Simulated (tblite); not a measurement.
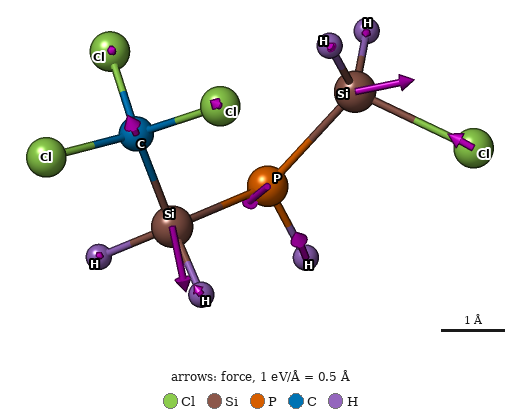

Starting geometry of CH5Cl4PSi2 with the computed forces as purple arrows. A ball-and-stick model, seen from a free direction.

Computed with tblite 0.8.0, GFN2-xTB geometry optimisation, gas phase. 

Is this structure relaxed? If not, where do the atoms go?

It isn't relaxed: the largest force vector, on a Si atom, is 2.26 eV/Å. The final displacements have little in common with the starting forces (cosine between the two patterns 0.20). Over 154 geometry steps the energy falls by 70.8 kJ/mol. A Cl atom moves most after the best rigid fit: 1.20 Å. By element the largest moves are Cl 1.20 Å, H 0.90 Å, P 0.68 Å, Si 0.19 Å, C 0.12 Å. Among the contacts that change: Cl–P 3.544 → 3.224 Å, Cl–Si 2.105 → 2.012 Å, P–Si 2.164 → 2.256 Å, C–Si 1.865 → 1.944 Å. Bond angles that change, for instance: Si–P–H 115.1° → 95.8°, Si–P–H 111.0° → 94.8°, Si–P–Si 115.6° → 105.6°. The run took 3.7 s on 1 thread of Arm Neoverse N1 (shared host).
